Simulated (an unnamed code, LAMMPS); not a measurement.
# Glassy 46SiO2-16Al2O3-16BaO-16Li2O-5Sc2O3 (mol %) (121 atoms): cost and accuracy of settings, part 3 of 3

Aim: see how far forces, energy, pressure and gap of glassy 46SiO2-16Al2O3-16BaO-16Li2O-5Sc2O3 (mol %) (121 atoms) move when the settings change, and what each change costs. A setting counts as converged where the r.m.s. difference of forces stays under 1 % of the r.m.s. force.

unnamed code; Kohn-Sham DFT, PBE, PAW (set soft_2), plane waves.

The cell: 17 Si, 12 Al, 6 Ba, 12 Li, 4 Sc and 70 O. The quench rate of 100 K/ps is many orders above laboratory rates. The starting topology of bonds comes from the classical model. The Brillouin zone is sampled at Γ only, in a cell whose shortest periodic width is 11 Å. The levels lack spin–orbit coupling.

So far. Step 7 (Cutoff 500 eV): Forces differ from the reference by 0.56 meV/Å r.m.s., 0.065 % of their size, well within a tolerance of 1 %; the energy by -3.0 meV/atom. Step 8 (Changed: scf.convergence.dr2_threshold = 1e-08 and …): Forces differ from the reference by 0.009 meV/Å r.m.s., 0.001 % of their size, well within a tolerance of 1 %.

## (10) The reference in detail

With the settings judged, the reference run is read for its physics.

Length of the force by element:

| element | coordination | atoms | mean length of the force (eV/Å) | spread | least | most |
| --- | --- | --- | --- | --- | --- | --- |
| Al | all | 12 | 0.966 | 0.322 | 0.524 | 1.55 |
| Ba | all | 6 | 0.544 | 0.175 | 0.370 | 0.845 |
| Li | all | 12 | 0.456 | 0.208 | 0.0639 | 0.865 |
| O | all | 70 | 1.63 | 0.64 | 0.221 | 3.31 |
| Sc | all | 4 | 1.05 | 0.240 | 0.694 | 1.29 |
| Si | all | 17 | 1.20 | 0.542 | 0.0485 | 2.39 |

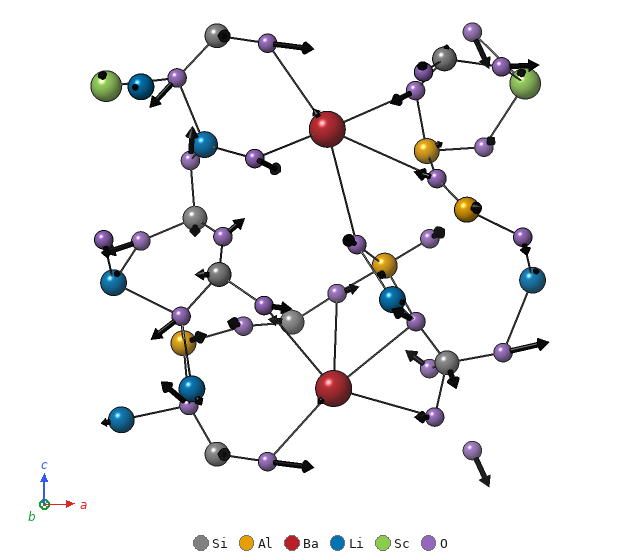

Forces as arrows; the longest in the cell is 3.31 eV/Å. Drawn is a slice 4 Å thick, seen along the normal of the ac plane. Bonds to atoms that aren't drawn are left out.

Löwdin charges by element (they lack the spilled electrons, 0.062 e an atom on average):

| element | coordination | atoms | mean charge (e) | spread | least | most |
| --- | --- | --- | --- | --- | --- | --- |
| Al | all | 12 | 1.25 | 0.0645 | 1.14 | 1.34 |
| Ba | all | 6 | 1.93 | 0.0243 | 1.89 | 1.96 |
| Li | all | 12 | 0.779 | 0.014 | 0.759 | 0.808 |
| O | all | 70 | -0.886 | 0.0675 | -1.08 | -0.780 |
| Sc | all | 4 | 1.27 | 0.0251 | 1.24 | 1.31 |
| Si | all | 17 | 1.68 | 0.0392 | 1.61 | 1.75 |

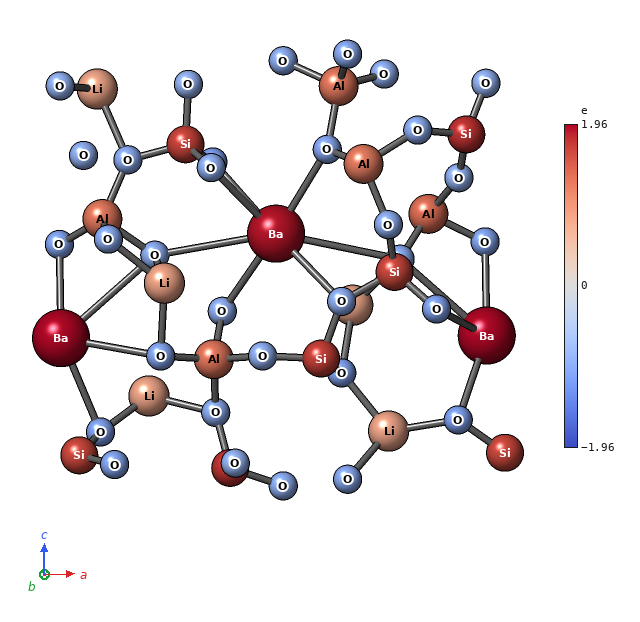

Atoms coloured by Löwdin charge. Drawn is a slice 4 Å thick, seen along the normal of the ac plane. Bonds to atoms that aren't drawn are left out.

States in the cell by windows of 1 eV, zero at the Fermi level; the larger projections on atomic orbitals stand beside the total:

| from (eV) | to (eV) | total | O p | Sc d | Ba p |
| --- | --- | --- | --- | --- | --- |
| -18 | -17 | 7.0 | 0.0 | 0.1 | 0.0 |
| -17 | -16 | 0.3 | 0.0 | 0.0 | 0.0 |
| -16 | -14 | 0.0 | 0.0 | 0.0 | 0.0 |
| -14 | -13 | 23.3 | 0.7 | 0.0 | 21.9 |
| -13 | -12 | 12.7 | 0.4 | 0.0 | 11.9 |
| -12 | -11 | 0.0 | 0.0 | 0.0 | 0.0 |
| -11 | -10 | 13.9 | 9.4 | 0.0 | 0.1 |
| -10 | -9 | 10.4 | 7.3 | 0.0 | 0.0 |
| -9 | -8 | 21.6 | 16.2 | 0.0 | 0.1 |
| -8 | -7 | 35.1 | 27.1 | 0.3 | 0.1 |
| -7 | -6 | 47.9 | 38.1 | 0.8 | 0.1 |
| -6 | -5 | 70.2 | 59.9 | 1.2 | 0.3 |
| -5 | -4 | 85.1 | 77.1 | 1.4 | 0.3 |
| -4 | -3 | 86.8 | 81.4 | 0.9 | 0.3 |
| -3 | -2 | 45.0 | 42.8 | 0.3 | 0.1 |
| -2 | -1 | 4.0 | 3.8 | 0.0 | 0.0 |
| -1 | 1 | 0.0 | 0.0 | 0.0 | 0.0 |
| 1 | 2 | 5.7 | 0.4 | 3.9 | 0.0 |
| 2 | 3 | 22.0 | 1.8 | 15.3 | 0.0 |
| 3 | 4 | 35.9 | 2.4 | 7.3 | 0.0 |
| 4 | 5 | 38.9 | 2.8 | 4.4 | 0.1 |

Between -26 and -18 eV lie 133 more states.

The stored curve holds about 596 of the 664 electrons; the rest, give or take the few that broadening carries across the Fermi level, lie in deeper levels below its range.

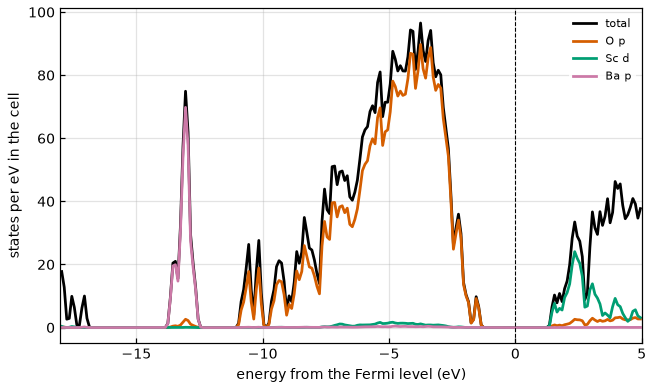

Total and projected density of states, with the broadening of the input.

Not all projections were asked for or kept, so they needn't add up to the total.

The levels nearest the highest filled one (over half full), pooled over k-points and spins:

| level less the highest filled one (eV) | occupation |
| --- | --- |
| -0.744 | 2 |
| -0.691 | 2 |
| -0.649 | 2 |
| -0.578 | 2 |
| -0.382 | 2 |
| 0 | 2 |
| 3.05 | 0 |
| 3.26 | 0 |
| 3.47 | 0 |
| 3.62 | 0 |
| 3.73 | 0 |
| 3.80 | 0 |

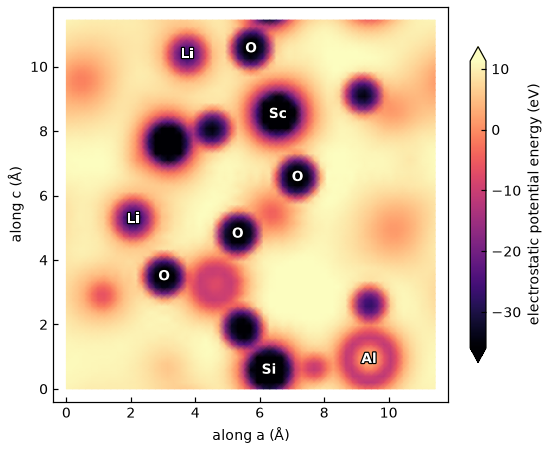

Electrostatic potential energy in the ac plane at fractional y = 0.251, with atoms of Si and Al and Li and Sc and O within 0.2 Å of it. With pseudopotentials it is smooth inside the atoms' cores, unlike the true potential. The map starts off the cell's origin, so that atoms lie inside it.

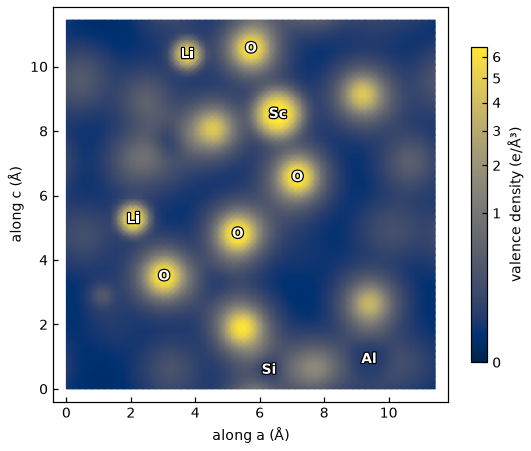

Valence density in the ac plane at fractional y = 0.251, with atoms of Si and Al and Li and Sc and O within 0.2 Å of it. It is the smooth field of the valence electrons, not physical close to the nuclei. The map starts off the cell's origin, so that atoms lie inside it. The colour scale is stretched toward low values.

Mean Löwdin charges: Al +1.25, Ba +1.93, Li +0.78, O -0.89, Sc +1.27, Si +1.68 e (they miss 1.1 % of the electrons, so they add up to more than the cell's charge). The largest share in the top eV of filled states is O p (97 % of the projected weight), and in the lowest eV of empty states Sc d (78 % of the projected weight).

## (11) Local order

These statistics describe the geometry on which the runs were made.

Density 3.33 g/cm³, 12.38 Å³ an atom.

g(r), total and by pair (bins of 0.2 Å):

| r (Å) | total | O-O | O-Si | O-Al | O-Li | O-Ba | O-Sc |
| --- | --- | --- | --- | --- | --- | --- | --- |
| 1.50 | 1.12 | 0.00 | 6.90 | 0.00 | 0.00 | 0.00 | 0.00 |
| 1.70 | 2.12 | 0.00 | 6.40 | 9.43 | 0.00 | 0.00 | 0.00 |
| 1.90 | 0.47 | 0.00 | 0.00 | 1.68 | 2.40 | 0.00 | 0.00 |
| 2.10 | 0.94 | 0.00 | 0.00 | 0.15 | 4.96 | 0.00 | 8.80 |
| 2.30 | 0.12 | 0.00 | 0.00 | 0.00 | 0.52 | 0.00 | 1.25 |
| 2.50 | 0.74 | 1.86 | 0.00 | 0.11 | 0.33 | 0.21 | 0.00 |
| 2.70 | 1.36 | 3.08 | 0.00 | 0.09 | 0.39 | 2.13 | 0.29 |
| 2.90 | 1.09 | 1.76 | 0.12 | 0.32 | 0.43 | 3.75 | 0.24 |
| 3.10 | 1.09 | 1.07 | 0.36 | 0.31 | 0.73 | 1.50 | 0.22 |
| 3.30 | 1.07 | 0.83 | 0.55 | 0.79 | 1.30 | 0.91 | 0.20 |
| 3.50 | 0.91 | 0.78 | 1.27 | 0.99 | 0.69 | 0.60 | 0.17 |
| 3.70 | 1.01 | 0.71 | 1.46 | 1.25 | 0.93 | 0.94 | 1.10 |
| 3.90 | 0.96 | 0.61 | 1.72 | 1.17 | 1.31 | 0.56 | 0.85 |
| 4.10 | 1.18 | 0.74 | 1.91 | 1.60 | 1.43 | 1.27 | 1.91 |
| 4.30 | 1.00 | 0.53 | 1.50 | 1.73 | 1.57 | 0.61 | 1.71 |
| 4.50 | 0.97 | 0.67 | 0.97 | 1.20 | 1.05 | 0.98 | 1.68 |
| 4.70 | 0.94 | 1.17 | 0.64 | 0.74 | 1.00 | 1.04 | 1.35 |
| 4.90 | 1.02 | 1.45 | 0.68 | 0.83 | 0.65 | 1.23 | 1.05 |
| 5.10 | 1.03 | 1.57 | 0.47 | 0.60 | 0.79 | 1.32 | 0.74 |
| 5.30 | 1.06 | 1.33 | 0.70 | 0.75 | 0.84 | 1.37 | 0.84 |
| 5.50 | 0.96 | 0.99 | 0.93 | 0.94 | 0.96 | 1.03 | 0.29 |

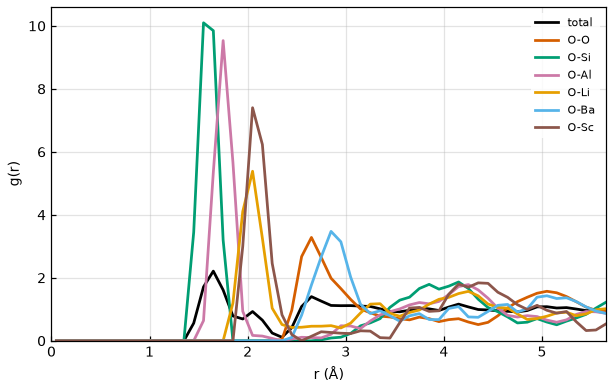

Pair distribution functions, lightly smoothed.

Bonds by pair of elements; cutoffs follow the first minimum of g(r), held within bounds set by covalent radii, and pairs that aren't listed don't count as bonded:

| pair A-B | cutoff (Å) | bonds | mean length (Å) | spread (Å) | shortest (Å) | B about A | A about B |
| --- | --- | --- | --- | --- | --- | --- | --- |
| O-Si | 2.08 | 68 | 1.60 | 0.03 | 1.54 | 0.971 | 4 |
| O-Al | 2.19 | 48 | 1.75 | 0.051 | 1.63 | 0.686 | 4 |
| O-Li | 2.48 | 47 | 2.07 | 0.108 | 1.92 | 0.671 | 3.92 |
| O-Ba | 3.29 | 47 | 2.91 | 0.167 | 2.58 | 0.671 | 7.83 |
| O-Sc | 2.76 | 22 | 2.15 | 0.147 | 2.04 | 0.314 | 5.5 |

The cutoff for O-Ba falls short of the minimum of g(r), so counts run low and odd coordinations can be artefacts.

How many atoms have how many bonded neighbours:

| element | mean | 2 | 3 | 4 | 5 | 6 | 8 | 9 |
| --- | --- | --- | --- | --- | --- | --- | --- | --- |
| Al | 4 | 0 | 0 | 12 | 0 | 0 | 0 | 0 |
| Ba | 7.83 | 0 | 0 | 0 | 0 | 1 | 4 | 1 |
| Li | 3.92 | 0 | 2 | 9 | 1 | 0 | 0 | 0 |
| O | 3.31 | 11 | 30 | 25 | 4 | 0 | 0 | 0 |
| Sc | 5.5 | 0 | 0 | 0 | 2 | 2 | 0 | 0 |
| Si | 4 | 0 | 0 | 17 | 0 | 0 | 0 | 0 |

Oxygen atoms by the number of network formers (Si, P, Ge, B, Al, As, Ga) bound to them:

| network formers bound to O | O atoms | per cent |
| --- | --- | --- |
| 0 | 1 | 1.4 |
| 1 | 23 | 32.9 |
| 2 | 45 | 64.3 |
| 3 | 1 | 1.4 |

Network units: each former by its oxygen neighbours and how many of them bridge to another former:

| former | O neighbours | bridging O | atoms |
| --- | --- | --- | --- |
| Si | 4 | 1 | 1 |
| Si | 4 | 2 | 4 |
| Si | 4 | 3 | 8 |
| Si | 4 | 4 | 4 |
| Al | 4 | 2 | 1 |
| Al | 4 | 3 | 2 |
| Al | 4 | 4 | 9 |

Rings of the network by King's shortest-path rule, up to 12 atoms, one path for each pair of neighbours; H, halogens, alkali and alkaline-earth atoms are left out, and the last column divides by all other atoms, bonded or not:

| ring size (atoms) | rings | per network atom |
| --- | --- | --- |
| 4 | 4 | 0.039 |
| 6 | 6 | 0.058 |
| 8 | 18 | 0.175 |
| 10 | 19 | 0.184 |
| 12 | 15 | 0.146 |

Counting bonds to Si and Al alone, not to Sc, 64 % of the oxygens join two of these atoms and 33 % one; 1 % join three; 1 % join none. The commonest Si unit has 4 oxygens, 3 of them shared with other formers (8 of 17 atoms). Rings of 10 atoms are the most common (31 % of those counted); sizes run from 4 to 12, where the search stops.

Local excerpt of 12 atoms (numbers count through the whole input) about O89, which bears the longest force; x, y, z are measured from there.

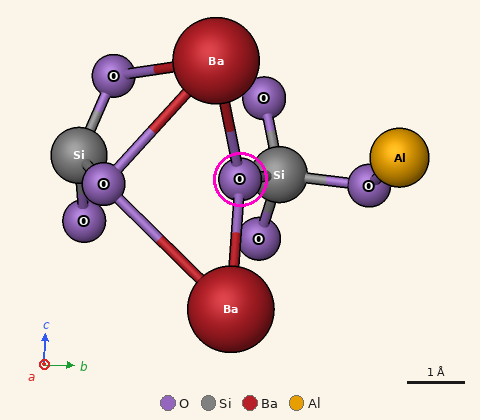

The atoms of the table, within 3.0 Å (arrows a, b, c point along x, y, z); some may hide others; the central atom is ringed.

| atom | x | y | z | distance (Å) | bonds | Löwdin charge (e) | Fx | Fy | Fz (eV/Å) |
| --- | --- | --- | --- | --- | --- | --- | --- | --- | --- |
| O89 | 0.00 | 0.00 | 0.00 | 0.00 | 3 | -0.97 | 2.65 | -1.97 | -0.20 |
| Si12 | -1.33 | 0.77 | 0.15 | 1.54 | 4 | 1.64 | 0.66 | 1.56 | -0.17 |
| O93 | -0.79 | 2.34 | 0.01 | 2.47 | 3 | -0.81 | -0.45 | 1.07 | -0.18 |
| O109 | -2.11 | 0.49 | 1.51 | 2.64 | 4 | -0.91 | -1.69 | -1.20 | 1.49 |
| O66 | -2.43 | 0.52 | -0.98 | 2.68 | 3 | -0.87 | -1.59 | -0.44 | -1.64 |
| Ba35 | 1.76 | -0.61 | 2.04 | 2.77 | 8 | 1.92 | -0.38 | -0.07 | -0.36 |
| Ba30 | 1.62 | -0.16 | -2.35 | 2.86 | 8 | 1.94 | -0.40 | -0.02 | 0.58 |
| O116 | 1.37 | -2.50 | -0.22 | 2.86 | 4 | -0.88 | 0.81 | 1.61 | 0.03 |
| Si5 | -0.08 | -2.87 | 0.30 | 2.89 | 4 | 1.74 | 0.13 | -2.17 | -0.99 |
| O115 | -0.43 | -2.30 | 1.75 | 2.92 | 4 | -0.90 | -0.47 | 1.85 | 0.56 |
| Al24 | 0.92 | 2.76 | 0.48 | 2.95 | 4 | 1.32 | -1.51 | 0.08 | 0.08 |
| O117 | -1.19 | -2.67 | -0.83 | 3.04 | 2 | -0.80 | -1.52 | 0.61 | 0.87 |

The column of bonds counts only the pairs O-Si within 2.08 Å, O-Al within 2.19 Å, O-Li within 2.48 Å, O-Ba within 3.29 Å, O-Sc within 2.76 Å; other neighbours, such as metal atoms beside each other in a compound, aren't counted, and periodic images can show an atom twice.

## (12) Results

- free energy per atom: -858.1276 eV/atom
- pressure: 7.228 GPa
- r.m.s. force component: 0.8572 eV/Å
- gap (highest filled to lowest empty level): 3.048 eV
- wall time of the 6 DFT runs: 2.4 min

In words: Tightening the reference moves its forces by 0.065 % with a cutoff of 500 eV, within the tolerance. No finished run tests a denser k-mesh on its own, so convergence there is open. Of the other numerical variants, scf.convergence.dr2_threshold = 1e-08 and scf.n_extra_bands = 4 (0.001 %) stays within 1 % of the reference. Among the changes of functional, dispersion, potentials or spin set against this reference that can be judged, dispersion D4 moves the forces most, by 11 meV/Å r.m.s. (1.3 %). Left aside here: spin polarised (0.016 meV/Å).

Between filled and empty levels lie 3.05 eV (at Γ alone); a semilocal functional tends to put such gaps too low. In a disordered cell it changes from sample to sample, and tail or defect levels can set it.

Caveats: The geometry was minimised with a classical potential after classical dynamics and isn't relaxed at this level: its force components are 0.86 eV/Å r.m.s. The pressure of 7.2 GPa belongs to a cell and atoms that aren't relaxed at this level.

Wall times in the study that this comes from, which may hold more runs than are used here (Ba6Li12Sc4Al12Si17O70, 121 atoms), on shared hosts:

| program | run | level | k-mesh | cutoff | hardware | runs | wall time |
| --- | --- | --- | --- | --- | --- | --- | --- |
| unnamed code | SCF and DOS | PBE | 1×1×1 | 420 eV | 8 threads of Arm Neoverse V2 | 2 | 13 to 16 s each |
| unnamed code | SCF and DOS | PBE | 1×1×1 | 930 eV | 8 threads of Arm Neoverse V2 | 1 | 55 s |
| unnamed code | SCF and DOS | PBE, spin-polarised | 1×1×1 | 420 eV | 8 threads of Arm Neoverse V2 | 1 | 26 s |
| unnamed code | SCF and DOS | PBE+D4 | 1×1×1 | 420 eV | 8 threads of Arm Neoverse V2 | 1 | 16 s |
| unnamed code | SCF and DOS | PBE | 1×1×1 | 500 eV | 8 threads of Arm Neoverse V2 | 1 | 19 s |

[Hosts, paths, dates, database ids (printed as entryN), source tags and the programs' standing remarks are cut or masked in the printed files.]
